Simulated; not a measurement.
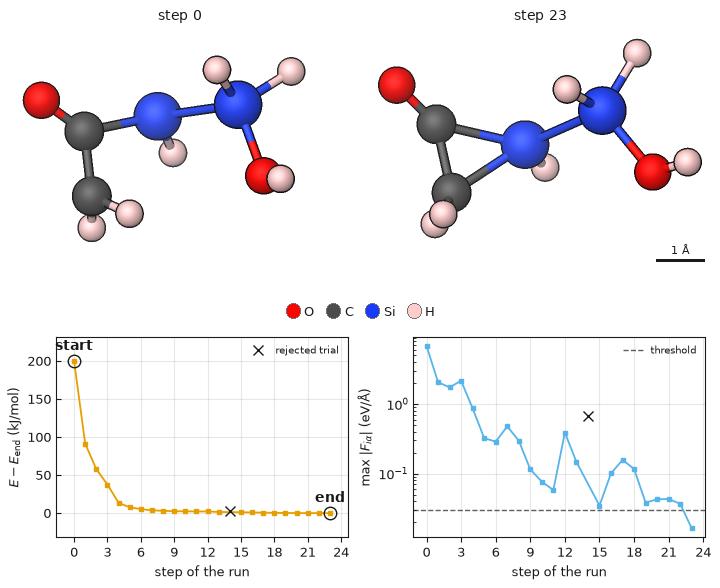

First and last geometry of a relaxation of C2H6O2Si2 (coarse preliminary run), with the history of the run. The picture is a ball-and-stick view, seen at a tilt.

The start comes from a force field.

Theory: RKS PBE-D4/def2-SVP. Set-up: force threshold 0.03 eV/Å; at most 200 steps.

Did the run converge, and what did it change?

Answer. It converged. After 22 accepted moves (23 points after the start) the energy has fallen by 199.9 kJ/mol. The largest force component goes from 6.9 to 0.016 eV/Å. The line search rejected the trial step at point 14 of the run, counted from 0. The atom that moves furthest after the best rigid fit is an H atom (1.10 Å). Largest moves by element: H 1.10 Å, Si 0.63 Å, O 0.61 Å, C 0.28 Å. Some distances before and after: C–Si 2.367 → 1.951 Å, C–Si 1.748 → 1.948 Å, C–C 1.373 → 1.483 Å, H–Si 1.442 → 1.510 Å. Bond angles that change, for instance: C–C–Si 98.0° → 67.8°, O–C–Si 134.2° → 149.2°, O–C–C 127.8° → 139.6°. Among other motions, groups turn about O–Si by about 35°. Cost: 28 s on 4 threads of Arm Neoverse V2, on a shared host.
